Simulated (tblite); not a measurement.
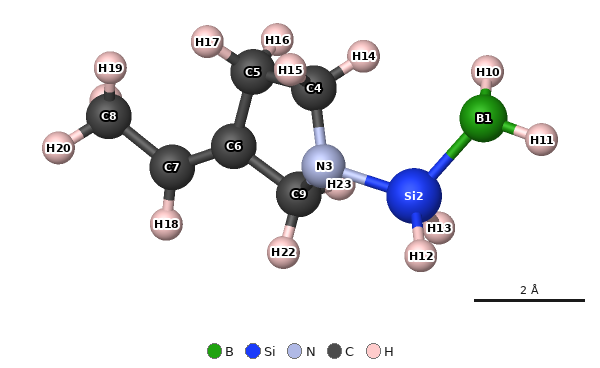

**Figure 1.** The structure as given in the input (ball-and-stick view, seen at a tilt; atoms are numbered from 1 in the order of the input). Bond lengths as drawn: B–H 1.18 to 1.20 Å, B–Si 1.94 Å, C–C 1.30 to 1.51 Å, C–H 1.08 to 1.14 Å, C–N 1.44 to 1.45 Å, H–Si 1.47 to 1.48 Å and N–Si 1.76 Å.

Geometry relaxation, with input and output: C₆H₁₄BNSi (part 1 of 3)

The run: geometry relaxation of C₆H₁₄BNSi. Method and program: GFN2-xTB geometry optimisation, gas phase (tblite 0.8.0).

It belongs to a series of runs on one base structure; here: SiH2 inserted into a B-N bond.

**Log**
```
step      E/eV     max force
  0    -702.42343    2.707
  1    -702.68231    1.407
  2    -702.80167    1.044
  3    -702.90528    0.820
  4    -702.99082    0.600
  5    -703.04665    0.458
  6    -703.08366    0.436
  7    -703.11515    0.460
  8    -703.14597    0.451
  9    -703.17889    0.435
 10    -703.21284    0.549
 11    -703.24524    0.544
 12    -703.27420    0.426
 13    -703.29835    0.371
 14    -703.31688    0.257
 15    -703.32985    0.277
 16    -703.34127    0.281
 17    -703.35581    0.318
 18    -703.37284    0.377
 19    -703.39122    0.387
 20    -703.40961    0.253
 21    -703.42477    0.288
 22    -703.43863    0.270
 23    -703.45149    0.193
 24    -703.46026    0.195
 25    -703.46468    0.279
 26    -703.47124    0.217
 27    -703.47612    0.129
 28    -703.48206    0.145
 29    -703.48466    0.135
 30    -703.48782    0.102
 31    -703.49012    0.117
 32    -703.49293    0.136
 33    -703.49591    0.121
 34    -703.49867    0.098
 35    -703.50055    0.072
 36    -703.50186    0.092
 37    -703.50307    0.106
 38    -703.50444    0.081
 39    -703.50592    0.082
 40    -703.50731    0.076
 41    -703.50840    0.070
 42    -703.50921    0.066
 43    -703.50991    0.064
 44    -703.51072    0.072
 45    -703.51180    0.096
 46    -703.51313    0.093
 47    -703.51449    0.078
 48    -703.51570    0.073
 49    -703.51678    0.095
 50    -703.51776    0.097
 51    -703.51854    0.065
 52    -703.51905    0.059
 53    -703.51940    0.042
 54    -703.51975    0.059
 55    -703.52017    0.054
 56    -703.52074    0.065
 57    -703.52139    0.064
 58    -703.52212    0.067
 59    -703.52296    0.081
 60    -703.52388    0.083
 61    -703.52492    0.083
 62    -703.52611    0.118
 63    -703.52758    0.135
 64    -703.52933    0.118
 65    -703.53118    0.084
 66    -703.53301    0.106
 67    -703.53466    0.109
 68    -703.53587    0.077
 69    -703.53663    0.049
 70    -703.53717    0.056
 71    -703.53776    0.072
 72    -703.53853    0.084
 73    -703.53944    0.084
 74    -703.54026    0.067
 75    -703.54091    0.071
 76    -703.54147    0.058
 77    -703.54216    0.070
 78    -703.54272    0.083
 79    -703.54343    0.074
 80    -703.54406    0.052
 81    -703.54461    0.054
 82    -703.54504    0.051
 83    -703.54541    0.058
 84    -703.54575    0.044
 85    -703.54603    0.039
 86    -703.54626    0.038
 87    -703.54647    0.036
 88    -703.54672    0.037
 89    -703.54707    0.044
 90    -703.54757    0.049
 91    -703.54816    0.054
 92    -703.54874    0.051
 93    -703.54928    0.049
 94    -703.54979    0.049
 95    -703.55030    0.051
 96    -703.55079    0.043
 97    -703.55130    0.055
 98    -703.55178    0.043
 99    -703.55215    0.031
100    -703.55235    0.025
101    -703.55249    0.024
102    -703.55261    0.026
103    -703.55276    0.030
104    -703.55294    0.029
105    -703.55311    0.021
106    -703.55323    0.018
107    -703.55332    0.015
108    -703.55338    0.016
109    -703.55345    0.018
110    -703.55353    0.026
111    -703.55364    0.029
112    -703.55381    0.029
113    -703.55403    0.036
114    -703.55430    0.042
115    -703.55456    0.039
116    -703.55478    0.031
117    -703.55496    0.038
118    -703.55513    0.041
119    -703.55530    0.033
120    -703.55547    0.031
121    -703.55565    0.031
122    -703.55585    0.029
123    -703.55604    0.036
124    -703.55620    0.037
125    -703.55636    0.029
126    -703.55652    0.027
127    -703.55668    0.028
128    -703.55684    0.029
129    -703.55699    0.031
130    -703.55714    0.026
131    -703.55728    0.021
132    -703.55739    0.021
133    -703.55747    0.022
134    -703.55756    0.020
135    -703.55766    0.019
136    -703.55775    0.018
137    -703.55784    0.019
138    -703.55792    0.016
139    -703.55802    0.021
140    -703.55813    0.025
141    -703.55826    0.027
142    -703.55837    0.020
143    -703.55846    0.014
144    -703.55851    0.015
145    -703.55855    0.016
146    -703.55860    0.016
147    -703.55865    0.018
148    -703.55870    0.015
149    -703.55874    0.017
150    -703.55877    0.017
151    -703.55880    0.015
152    -703.55885    0.014
153    -703.55892    0.021
154    -703.55901    0.026
155    -703.55909    0.026
156    -703.55916    0.025
157    -703.55925    0.019
158    -703.55934    0.021
159    -703.55941    0.022
160    -703.55947    0.016
161    -703.55951    0.018
162    -703.55956    0.017
163    -703.55960    0.023
164    -703.55965    0.023
165    -703.55971    0.023
166    -703.55979    0.022
167    -703.55989    0.022
168    -703.56001    0.033
169    -703.56012    0.034
170    -703.56021    0.027
171    -703.56028    0.024
172    -703.56034    0.015
173    -703.56039    0.021
174    -703.56045    0.026
175    -703.56052    0.025
176    -703.56059    0.018
177    -703.56064    0.017
178    -703.56069    0.014
179    -703.56074    0.015
180    -703.56079    0.018
181    -703.56084    0.018
182    -703.56087    0.016
183    -703.56090    0.013
184    -703.56092    0.012
185    -703.56094    0.006
```

**Trajectory as extended XYZ (Å, eV, eV/Å), 21 of the 186 frames kept, from step=0 to step=185**
```
23
Properties=species:S:1:pos:R:3:forces:R:3 step=0 energy=-702.42343
B     3.7054    1.0326   -0.1069    0.4680  -0.5980  -1.7080
Si    2.6496   -0.5363    0.3358    0.6020   0.3070   1.1290
N     0.9511   -0.2052    0.6284    1.3510  -0.8900  -0.7880
C     0.5159    1.1234    0.3003   -0.4670   1.7300   2.0290
C    -0.8908    1.0406   -0.2553   -0.0670   0.3840  -1.1630
C    -1.1407   -0.4226   -0.2435    0.5200  -0.1160  -0.3280
C    -2.2922   -1.0332   -0.2263   -1.1890  -0.0780   0.0660
C    -3.6034   -0.2951   -0.2168   -0.7320  -1.0090  -0.4070
C     0.2000   -1.0954   -0.2422   -1.0860   0.1510   0.3520
H     3.3458    1.6187   -1.0922    0.2360   0.2480   0.7600
H     4.8748    0.8477   -0.0815   -0.2550   0.5110   0.3790
H     3.2823   -1.2916    1.4454   -0.4770  -0.1260  -0.0420
H     2.7493   -1.4178   -0.8419    0.1520  -0.1340  -0.0900
H     1.1939    1.7021   -0.3353   -0.1480  -0.0800   0.0240
H     0.3840    1.6944    1.2771    0.7070  -0.3940  -0.7130
H    -0.8648    1.4043   -1.3133   -0.3890  -0.1400   0.6240
H    -1.6192    1.6276    0.3233    0.2710  -0.2280  -0.3120
H    -2.3077   -2.1174   -0.2078   -0.2430   0.1330  -0.0400
H    -3.5227    0.7336    0.1413    0.0140  -0.3290  -0.2460
H    -4.2861   -0.8629    0.4438    0.1370   0.4410  -0.2830
H    -4.0615   -0.3254   -1.2471    0.4390   0.2270   0.9690
H     0.1416   -2.1200    0.1542    0.2650   0.3550  -0.1960
H     0.5905   -1.0752   -1.2701   -0.1090  -0.3670  -0.0150
23
Properties=species:S:1:pos:R:3:forces:R:3 step=9 energy=-703.17889
B     3.8320    0.9436   -0.3124   -0.0780  -0.0050   0.3260
Si    2.7383   -0.5533    0.3555    0.2650   0.2560  -0.0410
N     1.0386   -0.1947    0.4900    0.1310   0.1300  -0.3940
C     0.5182    1.1751    0.3463    0.0550  -0.2660  -0.1800
C    -0.8940    1.0551   -0.2616    0.0880  -0.1360   0.1350
C    -1.1642   -0.4305   -0.2471   -0.2050   0.1630  -0.0630
C    -2.3405   -1.0408   -0.2185   -0.1320   0.0470   0.0150
C    -3.6692   -0.3386   -0.2188    0.1560   0.0110   0.0620
C     0.1760   -1.0934   -0.2609   -0.1850   0.0610   0.0030
H     3.3920    1.7531   -1.0467    0.1930  -0.1340   0.0910
H     4.9691    1.0000   -0.0322   -0.0770   0.0760  -0.1200
H     3.1509   -1.3625    1.5388   -0.2210   0.2300  -0.1860
H     2.8277   -1.4827   -0.7941    0.0940  -0.3000  -0.0440
H     1.1653    1.7865   -0.2972   -0.1280  -0.0230   0.0650
H     0.5003    1.6493    1.3277   -0.0690  -0.0120   0.1500
H    -0.8932    1.4218   -1.2935   -0.0390  -0.0570   0.0600
H    -1.6432    1.6275    0.2932    0.1730  -0.0950  -0.0110
H    -2.3779   -2.1272   -0.2101    0.0210   0.1800  -0.0100
H    -3.5413    0.6934    0.1185   -0.1610  -0.1890  -0.0900
H    -4.3760   -0.8487    0.4414    0.1310   0.0780  -0.1180
H    -4.0948   -0.3245   -1.2271    0.0520  -0.0060   0.1430
H     0.1684   -2.0868    0.1927    0.0450   0.0660  -0.0100
H     0.5128   -1.1947   -1.3148   -0.1080  -0.0770   0.2160
23
Properties=species:S:1:pos:R:3:forces:R:3 step=18 energy=-703.37284
B     3.9385    0.9817   -0.2708   -0.0860  -0.1200  -0.0180
Si    2.8043   -0.5556    0.2225    0.1050   0.2230   0.0620
N     1.1356   -0.1387    0.1231   -0.0370  -0.0550  -0.0480
C     0.5342    1.1709    0.3165    0.1110  -0.2530  -0.2570
C    -0.8893    1.0582   -0.2345   -0.0570  -0.0720   0.1350
C    -1.1817   -0.4179   -0.2089   -0.1550   0.1100  -0.1160
C    -2.3698   -1.0069   -0.2000    0.0010  -0.0340   0.0220
C    -3.7142   -0.3353   -0.2135    0.2420   0.0040   0.0250
C     0.1475   -1.1133   -0.2888   -0.1570   0.0470  -0.0840
H     3.5032    1.8014   -0.9842    0.0130   0.0670   0.0020
H     5.0741    1.1114   -0.0037   -0.1440  -0.1530   0.0990
H     2.9487   -1.2345    1.5319    0.1770   0.0360   0.0940
H     3.0006   -1.6860   -0.7175   -0.0220   0.0330  -0.0790
H     1.1022    1.9181   -0.2402    0.0970   0.1640   0.0940
H     0.5281    1.4654    1.3778   -0.0130  -0.1390  -0.0840
H    -0.9293    1.4049   -1.2730   -0.0450   0.0450   0.1220
H    -1.5868    1.6337    0.3703   -0.0920   0.0490  -0.0950
H    -2.4044   -2.0911   -0.2200   -0.0020   0.0610   0.0180
H    -3.6450    0.7074    0.0982   -0.0130  -0.1360   0.0230
H    -4.4033   -0.8716    0.4461    0.0900   0.1490  -0.1740
H    -4.1127   -0.3479   -1.2319   -0.0470  -0.0670   0.1370
H     0.1788   -2.0322    0.3099    0.0620   0.1610   0.0180
H     0.3359   -1.3951   -1.3401   -0.0270  -0.1200   0.1030
23
Properties=species:S:1:pos:R:3:forces:R:3 step=28 energy=-703.48206
B     3.9334    0.9895   -0.2657    0.0670   0.0730  -0.0250
Si    2.8025   -0.5328    0.1746   -0.0050  -0.0130  -0.1440
N     1.1569   -0.1162   -0.1428   -0.0490  -0.0680  -0.0190
C     0.5469    1.1370    0.2610    0.0500  -0.0310   0.0220
C    -0.8988    1.0742   -0.2359    0.0240   0.0070  -0.0070
C    -1.1933   -0.3982   -0.2307   -0.0210   0.0100  -0.0920
C    -2.3733   -0.9977   -0.1993    0.0070  -0.0190   0.0000
C    -3.7118   -0.3332   -0.2079    0.0150  -0.0180  -0.0010
C     0.1253   -1.1181   -0.3223   -0.0520  -0.0220   0.0090
H     3.5724    1.8657   -0.9510    0.0220   0.0240   0.0040
H     5.0432    1.0365    0.0983    0.0120  -0.0080   0.0170
H     2.9880   -1.0948    1.5419   -0.0450  -0.0080   0.0130
H     3.0557   -1.7108   -0.6976   -0.0930   0.0900   0.0570
H     1.1052    1.9766   -0.1614   -0.0100  -0.0170   0.0060
H     0.5544    1.2498    1.3558   -0.0360  -0.0080   0.0170
H    -0.9821    1.4569   -1.2574    0.0520  -0.0060   0.0140
H    -1.5724    1.6514    0.3966   -0.0060  -0.0290   0.0100
H    -2.4009   -2.0795   -0.2158    0.0020  -0.0220  -0.0040
H    -3.6528    0.7070    0.1009    0.0160  -0.0070  -0.0220
H    -4.4031   -0.8610    0.4469    0.0160   0.0180   0.0240
H    -4.1233   -0.3726   -1.2180   -0.0260   0.0470   0.0170
H     0.1920   -1.9263    0.4154    0.0060   0.0230   0.0420
H     0.2311   -1.5763   -1.3164    0.0530  -0.0180   0.0630
23
Properties=species:S:1:pos:R:3:forces:R:3 step=37 energy=-703.50307
B     3.9598    1.0150   -0.2757   -0.0040   0.0100  -0.0040
Si    2.7990   -0.5020    0.1250   -0.0050  -0.0540  -0.0910
N     1.1502   -0.1166   -0.2121   -0.0150  -0.0210  -0.0100
C     0.5446    1.1101    0.2578    0.0170   0.0200   0.0460
C    -0.8972    1.0661   -0.2442    0.0200   0.0450  -0.0170
C    -1.1971   -0.4050   -0.2676    0.0050   0.0130  -0.0200
C    -2.3775   -1.0035   -0.2217    0.0030   0.0110  -0.0050
C    -3.7119   -0.3301   -0.2073   -0.0050   0.0050  -0.0060
C     0.1213   -1.1312   -0.3208   -0.0240  -0.0210   0.0360
H     3.6310    1.9214   -0.9397    0.0290  -0.0180   0.0190
H     5.0563    1.0297    0.1329   -0.0130   0.0080  -0.0210
H     2.9416   -1.0362    1.5072    0.0160  -0.0110   0.0640
H     3.0114   -1.7099   -0.7005    0.0200   0.0260  -0.0390
H     1.1043    1.9669   -0.1226   -0.0040   0.0240   0.0080
H     0.5485    1.1667    1.3567   -0.0250   0.0000   0.0480
H    -0.9551    1.4811   -1.2527   -0.0530  -0.0270  -0.0430
H    -1.5686    1.6290    0.4022   -0.0400   0.0000  -0.0150
H    -2.4023   -2.0859   -0.2231   -0.0310  -0.0020  -0.0430
H    -3.6348    0.7102    0.0966    0.0210   0.0090   0.0010
H    -4.3936   -0.8464    0.4667    0.0270   0.0010   0.0140
H    -4.1537   -0.3583   -1.2047    0.0080  -0.0050   0.0030
H     0.1804   -1.8730    0.4850    0.0240  -0.0190   0.0480
H     0.2386   -1.6712   -1.2682    0.0290   0.0090   0.0270
23
Properties=species:S:1:pos:R:3:forces:R:3 step=46 energy=-703.51313
B     3.9652    1.0177   -0.2835    0.0140   0.0100  -0.0140
Si    2.8002   -0.5041    0.0987    0.0050   0.0330  -0.0870
N     1.1453   -0.1136   -0.1989   -0.0160  -0.0070  -0.0090
C     0.5310    1.1080    0.2730    0.0050   0.0100   0.0450
C    -0.9027    1.0589   -0.2547    0.0200   0.0430  -0.0120
C    -1.1955   -0.4140   -0.2788    0.0160   0.0010   0.0390
C    -2.3789   -1.0059   -0.2479    0.0100  -0.0050  -0.0260
C    -3.7052   -0.3202   -0.2097   -0.0030   0.0130  -0.0200
C     0.1249   -1.1381   -0.2877    0.0040  -0.0070  -0.0040
H     3.6538    1.9393   -0.9368    0.0100  -0.0530   0.0370
H     5.0600    1.0170    0.1330   -0.0300   0.0110  -0.0300
H     2.9531   -1.0303    1.4842    0.0340  -0.0710   0.0120
H     3.0028   -1.6944   -0.7627    0.0060   0.0730   0.0560
H     1.1012    1.9696   -0.0815   -0.0420   0.0010  -0.0140
H     0.5073    1.1510    1.3731   -0.0020  -0.0100   0.0350
H    -0.9577    1.4647   -1.2669    0.0240  -0.0120  -0.0530
H    -1.5936    1.6208    0.3720    0.0070   0.0020   0.0300
H    -2.4184   -2.0868   -0.2725   -0.0030  -0.0290   0.0080
H    -3.6081    0.7204    0.0861   -0.0010   0.0130   0.0180
H    -4.3661   -0.8299    0.4903   -0.0110   0.0280  -0.0350
H    -4.1710   -0.3454   -1.1956   -0.0260  -0.0370   0.0100
H     0.1763   -1.8506    0.5483   -0.0050   0.0270  -0.0070
H     0.2714   -1.7072   -1.2122   -0.0140  -0.0300   0.0210
```

The GFN2-xTB geometry optimisation behind this (23 atoms in its input) took 1.8 s (wall time) on one thread of Arm Neoverse V1, with a peak memory of 0.18 GiB. The host was shared with other jobs.
